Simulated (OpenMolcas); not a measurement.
**AlHSF2 (SMILES [F][Al]([F])[SH]): a first try and a second**

Aim: an optimisation with harmonic vibrations of AlHSF2 at HF/MINI.

Program for the calculation: OpenMolcas 26.06.

5 further runs of the same task are left out: 4 that didn't finish, 1 set aside as unsound or not needed.

## 1. Starting point

AlHSF2 has 5 atoms, charge 0, and is taken as a singlet. SMILES: `[F][Al]([F])[SH]`. All atoms were displaced at random from a relaxed shape. The run starts from this shape.

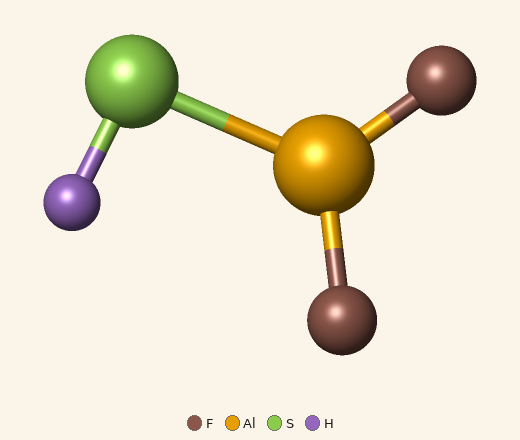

Viewed from a chosen angle; fluorine brown, aluminium amber, sulfur green, hydrogen purple.

## 2. The input as first written

Input file test.input:

```
&GATEWAY
  BasLib=$CurrDir
  BasisSet
  F.MINI....
  F1 0.954416 0.395273 1.454431 angstrom
  F3 0.784517 -2.001936 0.011239 angstrom
  End of Basis
  BasisSet
  Al.MINI....
  Al2 0.311885 -0.545180 0.203677 angstrom
  End of Basis
  BasisSet
  S.MINI....
  S4 -1.008062 0.406858 -1.284550 angstrom
  End of Basis
  BasisSet
  H.MINI....
  H5 -1.095060 1.623565 -0.533996 angstrom
  End of Basis
>>> EXPORT MOLCAS_MAXITER=30
>>> Do While

&SEWARD

&SCF
  Charge=1
  PrOrbitals=1 1

&SLAPAF
>>> EndDo
>>> COPY $Project.Opt.xyz $CurrDir/final.xyz
>>> COPY $Project.slapaf.h5 $CurrDir/final.slapaf.h5

&MCKINLEY

&MCLR
  Thermochemistry
  1
  1.0
  298.15
  200
  400
  800
  End of PT
```

The basis set MINI is read from a file made from the Basis Set Exchange's data (not shown).

On the command line:

```bash
export MOLCAS_MEM=1860
pymolcas test.input > test.log
```

Standard output:

```text
--- Start Module: gateway ---

                                              &GATEWAY

                       available to each process: 1.9 GB of memory, 1 thread

 Basis Set     1 Label: F.MINI....
 Basis set is read from library:.
 basistype.tbl is not found

 Basis Set     2 Label: AL.MINI....
 Basis set is read from library:.
 basistype.tbl is not found

 Basis Set     3 Label: S.MINI....
 Basis set is read from library:.
 basistype.tbl is not found

 Basis Set     4 Label: H.MINI....
 Basis set is read from library:.
 basistype.tbl is not found

++    Symmetry information:
      ---------------------

                    Character Table for C1

                             E
                    a        1  x, y, xy, Rz, z, xz, Ry, yz, Rx, I
--

++    Basis set information:
      ----------------------

      Basis set label: F.MINI.........

[... 125 lines left out ...]
      Header of the integral files:

      Cartesian coordinates in angstrom:
      -----------------------------------------------------
      No.  Label        X            Y            Z
      -----------------------------------------------------
       1   F1         0.95441600   0.39527300   1.45443100
       2   F3         0.78451700  -2.00193600   0.01123900
       3   AL2        0.31188500  -0.54518000   0.20367700
       4   S4        -1.00806200   0.40685800  -1.28455000
       5   H5        -1.09506000   1.62356500  -0.53399600
      -----------------------------------------------------
      Nuclear repulsion energy =  198.98692508
--

++    Orbital specifications:
      -----------------------

      Symmetry species               1
                                     a
      Frozen orbitals                0
 WrInp: Error in definition of molecular charge!
 Current implementation only allows double occupations.
 Tot_Charge    :   1.0000000000000000
 Tot_El_Charge :  -47.000000000000000
 Tot_Nuc_Charge:   48.000000000000000

--- Stop Module: scf /rc=-6 ---

>>> END DO

.########################.
.# Non-zero return code #.
.########################.

    Timing: Wall=0.82 User=0.61 System=0.20
```

Run time: 0.98 s. Hardware: 1 thread of Arm Neoverse V2, shared host; peak memory 0.37 GiB.

## 3. Diagnosis

The run ended with an error.

The telling line is `WrInp: Error in definition of molecular charge`. The fault: the electron count doesn't fit the spin or reference typed: an even count needs an odd multiplicity, an odd count an even one. To mend it: change of charge default in place of 1.

## 4. Second attempt

Edit test.input of step 2 so:

```diff
@@ -1,3 +1,4 @@
 &GATEWAY
-  BasLib=$CurrDir
+  BasLib
+  $CurrDir
   BasisSet
@@ -19,3 +20,3 @@
   End of Basis
->>> EXPORT MOLCAS_MAXITER=30
+>>> EXPORT MOLCAS_MAXITER=50
 >>> Do While
@@ -25,4 +26,4 @@
 &SCF
-  Charge=1
-  PrOrbitals=1 1
+  PrOrbitals
+  0
```

The basis set MINI is read from a file made from the Basis Set Exchange's data (not shown).

On the command line:

```bash
export MOLCAS_MEM=1860
pymolcas test.input > test.log
```

Standard output (excerpt; [...] marks lines left out):

```text
--- Start Module: gateway ---
[...]
--- Stop Module: gateway /rc=_RC_ALL_IS_WELL_ ---
[...]
      Basis functions           29
[...]
       Convergence after   9 Iterations
[...]
::    Total SCF energy                               -834.4314691453
[...]
 *              Molecular gradients               *
 **************************************************
  Irreducible representation: a
 ------------------------------------------------------------------------------------------
                              X                       Y                       Z
 ------------------------------------------------------------------------------------------
  F1                1.24174032001827E-02    2.00091830669429E-02    2.15061789815216E-02
  F3               -2.34278832296546E-02    7.10282663815072E-02    5.54316837947044E-03
  AL2              -9.25174293776787E-03   -7.36607378016068E-02   -4.47264106791514E-02
  S4                1.55355401961099E-02   -3.07551321363952E-04    2.14352763215526E-02
  H5                4.72668277116547E-03   -1.70691603254909E-02   -3.75821300339751E-03
 ------------------------------------------------------------------------------------------
[...]
 Geometry is converged in  10 iterations to a Minimum Structure
*****************************************************************************************************************
[...]
       Convergence after   4 Iterations
[...]
::    Total SCF energy                               -834.4438895601
[...]
      Total spin, S                                     0.0000000000
[...]
      Total electronic charge=   48.000000
      Total            charge=   -0.000000
[...]
      Dipole Moment (debye):
      Origin of the operator (angstrom)=    0.0930   -0.3340   -0.0556
                   X=  3.2401E-01               Y=  6.8701E-01               Z=  8.1492E-01           Total=  1.1140E+00
      Quadrupole Moment (debye*angstrom):
[...]
--- Start Module: mclr ---
[...]
     Frequency:        i2.05     i1.14     i0.16      0.02      0.04      0.20
[...]
     Frequency:       169.47    194.64    235.75    242.68    441.70    659.27
[...]
        Frequency:          659.27 cm-1
      ---------------------------------
[...]
        Frequency:          846.58 cm-1
      ---------------------------------
[...]
        Frequency:          989.01 cm-1
      ---------------------------------
[...]
        Frequency:         2561.84 cm-1
      ---------------------------------
[...]
```

It took 16 s on 1 thread of Arm Neoverse V2, shared host; peak memory 0.37 GiB.

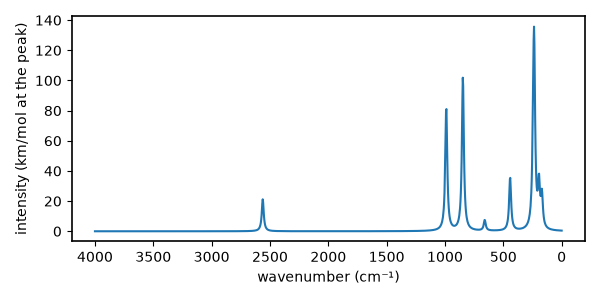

Harmonic infrared spectrum, unscaled, lines broadened by 10 cm⁻¹.

## 5. Outcome

At HF/MINI:

| quantity | value |
| --- | --- |
| total energy | -834.44389 Eh |
| dipole moment | 1.11 D |
| HOMO energy | -11.20 eV |
| LUMO energy | 1.89 eV |
| HOMO–LUMO gap | 13.08 eV |
| lowest harmonic wavenumber | 169 cm⁻¹ |
| highest harmonic wavenumber | 2562 cm⁻¹ |
| zero-point energy | 37.9 kJ/mol |
| ideal-gas entropy at 298.15 K and 1 atm (symmetry number 1 as used) | 76.0 cal/(mol K) |

**Reading.** All 9 modes are real, so the shape is a minimum at this level.
